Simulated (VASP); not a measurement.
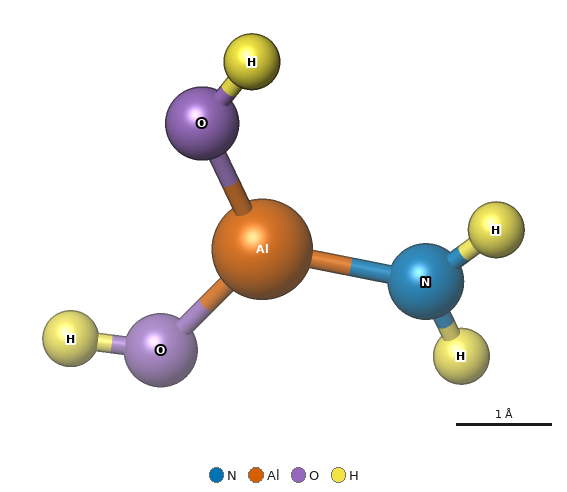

The starting structure (ball-and-stick view of the molecule without its box, seen at a tilt). Bond lengths as drawn: Al–N 1.76 Å, Al–O 1.69 Å, H–N 1.01 Å and H–O 0.95 to 0.96 Å.

Run report: AlH4NO2, geometry relaxation

System: AlH4NO2 (8 atoms in the cell).
Method: Kohn-Sham DFT of a periodic cell, BEEF-vdW, VASP PAW PBE potentials, hard (VASP 6.6.1).

The run did not end well.

### INCAR
```
  PREC = Accurate
  ENCUT = 900
  EDIFF = 1E-6
  ISMEAR = 0
  SIGMA = 0.01
  LREAL = F
  LASPH = T
  NELM = 60
  ALGO = Normal
  ISIF = 2
  LWAVE = F
  LCHARG = F
  GGA = BF
  LUSE_VDW = T
  ZAB_VDW = -1.8867
  IBRION = 2
  NSW = 60
  EDIFFG = -0.01
```

### KPOINTS
```
regular mesh
0
Gamma
  1 1 1
```

### POSCAR
```
AlH4NO2
1.0
   13.0000000000      0.0000000000      0.0000000000
    0.0000000000     14.0000000000      0.0000000000
    0.0000000000      0.0000000000     11.0000000000
N Al O H
1 1 2 4
Cartesian
    5.6024000500      8.5218000000      5.8255000100
    6.0776999400      6.8365999800      5.6513000500
    7.6252000500      6.3448000000      5.1656000000
    4.9157000100      5.6548000600      5.9906999900
    6.1885999500      9.3208999800      5.6574999800
    4.6831999500      8.8129000400      6.1141999600
    8.3428000500      6.9370999600      4.9537999500
    5.1029999800      4.7211000200      5.9177000300
```

Launch command:
```bash
cat potpaw_PBE.64/N_h/POTCAR potpaw_PBE.64/Al/POTCAR potpaw_PBE.64/O_h/POTCAR potpaw_PBE.64/H_h/POTCAR > POTCAR
mpirun -np 1 vasp_gam > vasp.out
```

### OSZICAR
```
N       E                     dE             d eps       ncg     rms          rms(c)
DAV:   1     0.350035044505E+03    0.35004E+03   -0.72738E+03    34   0.126E+03
DAV:   2     0.153731824047E+03   -0.19630E+03   -0.18563E+03    51   0.177E+02
DAV:   3    -0.195835386122E+02   -0.17332E+03   -0.17287E+03    68   0.153E+02
DAV:   4    -0.473539881231E+02   -0.27770E+02   -0.27746E+02    36   0.880E+01
DAV:   5    -0.480145660725E+02   -0.66058E+00   -0.66034E+00    52   0.167E+01    0.172E+01
DAV:   6    -0.389365898618E+02    0.90780E+01   -0.38502E+01    35   0.371E+01    0.658E+00
DAV:   7    -0.386985097106E+02    0.23808E+00   -0.19774E+00    60   0.841E+00    0.372E+00
DAV:   8    -0.385007094469E+02    0.19780E+00   -0.18673E-01    52   0.436E+00    0.150E+00
DAV:   9    -0.384196711417E+02    0.81038E-01   -0.15802E-01    51   0.299E+00    0.324E-01
DAV:  10    -0.384145070588E+02    0.51641E-02   -0.64568E-03    44   0.804E-01    0.171E-01
DAV:  11    -0.384048036658E+02    0.97034E-02   -0.11066E-02    43   0.864E-01    0.102E-01
DAV:  12    -0.384093291280E+02   -0.45255E-02   -0.92406E-03    59   0.557E-01    0.123E-01
DAV:  13    -0.384168648736E+02   -0.75357E-02   -0.37401E-03    36   0.381E-01    0.371E-02
DAV:  14    -0.384211774944E+02   -0.43126E-02   -0.86722E-04    52   0.184E-01    0.306E-02
DAV:  15    -0.384230771120E+02   -0.18996E-02   -0.23155E-04    44   0.925E-02    0.169E-02
DAV:  16    -0.384262787036E+02   -0.32016E-02   -0.97084E-04    35   0.141E-01    0.134E-02
DAV:  17    -0.384265194821E+02   -0.24078E-03   -0.95300E-05    52   0.559E-02    0.998E-03
DAV:  18    -0.384270105407E+02   -0.49106E-03   -0.88977E-05    35   0.512E-02    0.776E-03
DAV:  19    -0.384271725502E+02   -0.16201E-03   -0.13294E-05    60   0.233E-02    0.443E-03
DAV:  20    -0.384272908439E+02   -0.11829E-03   -0.98743E-06    35   0.218E-02    0.271E-03
DAV:  21    -0.384273576511E+02   -0.66807E-04   -0.38977E-06    36   0.135E-02    0.131E-03
DAV:  22    -0.384273732948E+02   -0.15644E-04   -0.10501E-06    44   0.733E-03    0.715E-04
DAV:  23    -0.384273865493E+02   -0.13255E-04   -0.56994E-07    35   0.485E-03    0.430E-04
DAV:  24    -0.384273902193E+02   -0.36700E-05   -0.12430E-07    36   0.229E-03    0.289E-04
DAV:  25    -0.384273932683E+02   -0.30490E-05   -0.74682E-08    34   0.192E-03    0.137E-04
DAV:  26    -0.384273945382E+02   -0.12699E-05   -0.14774E-08    36   0.115E-03    0.217E-04
DAV:  27    -0.384273951819E+02   -0.64373E-06   -0.63350E-09    26   0.109E-03
```

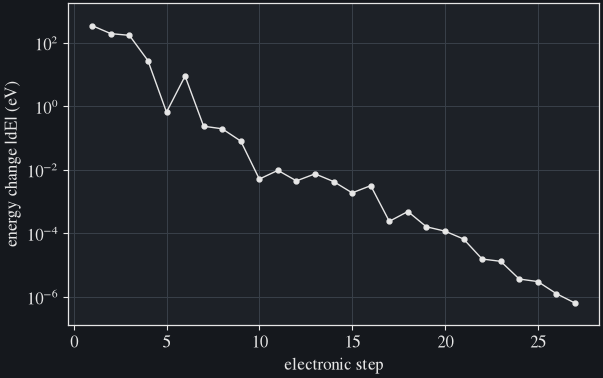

Convergence of the self-consistent field: energy change |dE| against the electronic step. It takes 27 electronic steps. The density is held fixed in the first few steps, and dE rises again when its update begins.

### Parts of OUTCAR
```
PREC = Accurate
   ENCUT = 900
   EDIFF = 1E-6
   ISMEAR = 0
   LREAL = F
   LASPH = T
   NELM = 60
   ISIF = 2
   GGA = BF
   IBRION = 2
   NSW = 60
   EDIFFG = -0.01

 ion  position               nearest neighbor table
   1  0.431  0.609  0.530-   5 1.01   6 1.01   2 1.76
   2  0.468  0.488  0.514-   4 1.69   3 1.69   1 1.76
   3  0.587  0.453  0.470-   7 0.95   2 1.69
   4  0.378  0.404  0.545-   8 0.96   2 1.69
   5  0.476  0.666  0.514-   1 1.01
   6  0.360  0.629  0.556-   1 1.01
   7  0.642  0.496  0.450-   3 0.95
   8  0.393  0.337  0.538-   4 0.96

  LATTYP: Found a simple orthorhombic cell.
 ALAT       =    11.0000000000
 B/A-ratio  =     1.1818181818
 C/A-ratio  =     1.2727272727

  Lattice vectors:

 A1 = (   0.0000000000,   0.0000000000,  11.0000000000)
 A2 = (  13.0000000000,   0.0000000000,   0.0000000000)
 A3 = (   0.0000000000,  14.0000000000,   0.0000000000)

Analysis of symmetry for initial positions (statically):
=====================================================================
 Subroutine PRICEL returns:
 Original cell was already a primitive cell.

 Routine SETGRP: Setting up the symmetry group for a
 simple orthorhombic supercell.

 Subroutine GETGRP returns: Found  1 space group operations
 (whereof  1 operations were pure point group operations)
 out of a pool of  8 trial point group operations.

The static configuration has the point symmetry C_1 .

Analysis of symmetry for dynamics (positions and initial velocities):
=====================================================================
 Subroutine PRICEL returns:
 Original cell was already a primitive cell.

 Routine SETGRP: Setting up the symmetry group for a
 simple orthorhombic supercell.

 Subroutine GETGRP returns: Found  1 space group operations
 (whereof  1 operations were pure point group operations)
 out of a pool of  8 trial point group operations.

The dynamic configuration has the point symmetry C_1 .

 Subroutine INISYM returns: Found  1 space group operations
 (whereof  1 operations are pure point group operations),
 and found     1 'primitive' translations

----------------------------------------------------------------------------------------

                                     Primitive cell

  volume of cell :    2002.0000

  direct lattice vectors                    reciprocal lattice vectors
    13.000000000  0.000000000  0.000000000     0.076923077  0.000000000  0.000000000
     0.000000000 14.000000000  0.000000000     0.000000000  0.071428571  0.000000000
     0.000000000  0.000000000 11.000000000     0.000000000  0.000000000  0.090909091

  length of vectors
    13.000000000 14.000000000 11.000000000     0.076923077  0.071428571  0.090909091

  position of ions in fractional coordinates (direct lattice)
     0.430953850  0.608700000  0.529590910
     0.467515380  0.488328570  0.513754550
     0.586553850  0.453200000  0.469600000
     0.378130770  0.403914290  0.544609090
     0.476046150  0.665778570  0.514318180
     0.360246150  0.629492860  0.555836360
     0.641753850  0.495507140  0.450345450
     0.392538460  0.337221430  0.537972730

  ion indices of the primitive-cell ions
   primitive index   ion index
                 1           1
                 2           2
                 3           3
                 4           4
                 5           5
                 6           6
                 7           7
                 8           8

----------------------------------------------------------------------------------------

 KPOINTS: regular mesh

Automatic generation of k-mesh.
 Grid dimensions read from file:
 generate k-points for:    1    1    1

 Generating k-lattice:

  Cartesian coordinates                     Fractional coordinates (reciprocal lattice)
     0.076923077  0.000000000  0.000000000     1.000000000  0.000000000  0.000000000
     0.000000000  0.071428571  0.000000000     0.000000000  1.000000000  0.000000000
     0.000000000  0.000000000  0.090909091     0.000000000  0.000000000  1.000000000

  Length of vectors
     0.076923077  0.071428571  0.090909091

  Shift w.r.t. Gamma in fractional coordinates (k-lattice)
     0.000000000  0.000000000  0.000000000

 Subroutine IBZKPT returns following result:
 ===========================================

 Found      1 irreducible k-points:

 Following reciprocal coordinates:
            Coordinates               Weight
  0.000000  0.000000  0.000000      1.000000
   k-points           NKPTS =      1   k-points in BZ     NKDIM =      1   number of bands    NBANDS=     17
   number of dos      NEDOS =    301   number of ions     NIONS =      8
   total plane-waves  NPLWV = ******
   dimension x,y,z NGX =   128 NGY =  140 NGZ =  108
   dimension x,y,z NGXF=   256 NGYF=  280 NGZF=  216
   ions per type =               1   1   2   4
   NGX,Y,Z   is equivalent  to a cutoff of  16.37, 16.62, 16.32 a.u.
   NGXF,Y,Z  is equivalent  to a cutoff of  32.74, 33.25, 32.64 a.u.
 SYSTEM =  unknown system
   PREC   = accura    normal or accurate (medium, high low for compatibility)
   ISTART =      0    job   : 0-new  1-cont  2-samecut
   ICHARG =      2    charge: 1-file 2-atom 10-const
   ISPIN  =      1    spin polarized calculation?
   LNONCOLLINEAR =      F non collinear calculations
   LSORBIT =      F    spin-orbit coupling
   LASPH  =      T    aspherical Exc in radial PAW
   ENCUT  =  900.0 eV  66.15 Ry    8.13 a.u.  31.80 34.25 26.91*2*pi/ulx,y,z
   NELM   =     60;   NELMIN=  2; NELMDL= -5     # of ELM steps
   EDIFF  = 0.1E-05   stopping-criterion for ELM
   LREAL  =      F    real-space projection
   EDIFFG = -.1E-01   stopping-criterion for IOM
   NSW    =     60    number of steps for IOM
   IBRION =      2    ionic relax: 0-MD 1-quasi-New 2-CG
   NFREE  =      1    steps in history (QN), initial steepest desc. (CG)
   ISIF   =      2    stress and relaxation
   ISYM   =      2    0-nonsym 1-usesym 2-fastsym
   POTIM  = 0.5000    time-step for ionic-motion
   TEBEG  =    0.0;   TEEND  =   0.0 temperature during run
   PSTRESS=    0.0 pullay stress
   NELECT =      24.0000    total number of electrons
   NUPDOWN=      -1.0000    fix difference up-down
   EMIN   =  10.00;   EMAX   =-10.00  energy-range for DOS
   EFERMI =   0.00;   METHOD = LEGACY
   ISMEAR =     0;   SIGMA  =   0.01  broadening in eV -4-tet -1-fermi 0-gaus
   EFERMI_NEDOS =   21; number of points for ismear=-14 and -15
   IALGO  =     38    algorithm
   IMIX   =      4    mixing-type and parameters
     AMIX     =   0.40;   BMIX     =  1.00
     AMIX_MAG =   1.60;   BMIX_MAG =  1.00
  volume/ion in A,a.u.               =     250.25      1688.77
  Fermi-wavevector in a.u.,A,eV,Ry     =   0.374677  0.708037  1.910026  0.140383
  Thomas-Fermi vector in A             =   1.305216
   LORBIT       =      0    0 simple, 1 ext, 2 COOP (PROOUT), +10 PAW based schemes
   GGA     = BF    functional components
   LHFCALC =     F    Hartree Fock is set to
   AEXX    =    0.0000 exact exchange contribution
   IVDW_NL    =     1    kernel type
   BPARAM     = 6.3000
   IVDW    =     0    specifies the selected vdW correction
   LEPSILON=     F    determine dielectric tensor
   LRPA    =     F    only Hartree local field effects (RPA)
 conjugate gradient relaxation of ions
 non-spin polarized calculation
 Gauss-broadening in eV      SIGMA  =   0.01
  energy-cutoff  :      900.00
  volume of cell :     2002.00
 maximum number of plane-waves:     61380
 NGX is ok and might be reduce to   126
   NGX = 63   NGY = 69   NGZ = 53

Total vdW correction in eV:      5.7493150

 number of electron      24.0000001 magnetization

 Free energy of the ion-electron system (eV)
  ---------------------------------------------------
  ext. energy  EPLUGINS =         0.00000000
  ---------------------------------------------------
  free energy    TOTEN  =       -38.42739518 eV

  energy without entropy =      -38.42739518  energy(sigma->0) =      -38.42739518

 E-fermi :  -5.9932     XC(G=0):  -0.8249     alpha+bet : -0.3045

 val. band max:       -6.0423448213   @ k =   0.0000   0.0000   0.0000
 cond. band min:      -1.6746552356   @ k =   0.0000   0.0000   0.0000
 fundamental gap:      4.3676895857
 Fermi energy:        -5.9932317043

 k-point     1 :       0.0000    0.0000    0.0000
  band No.  band energies     occupation
      1     -24.3959      2.00000
      2     -24.1700      2.00000
      3     -20.5985      2.00000
      4     -12.5161      2.00000
      5     -12.0165      2.00000
      6     -11.6614      2.00000
      7      -9.9434      2.00000
      8      -7.8918      2.00000
      9      -7.8646      2.00000
     10      -7.7930      2.00000
     11      -7.2626      2.00000
     12      -6.0423      2.00000
     13      -1.6747      0.00000
     14      -0.4495      0.00000
     15      -0.2914      0.00000
     16       0.0853      0.00000
     17       0.2231      0.00000

------------------------ aborting loop because EDIFF is reached ----------------------------------------
```

### Outcome

```tsv
quantity	value
outcome	stopped at the time limit
hardware	1 thread of Intel Xeon (Granite Rapids), 64 GiB of memory available, shared host
wall time	56 min
```

### Diagnosis

The run was cut off by its time limit, so the output is incomplete.
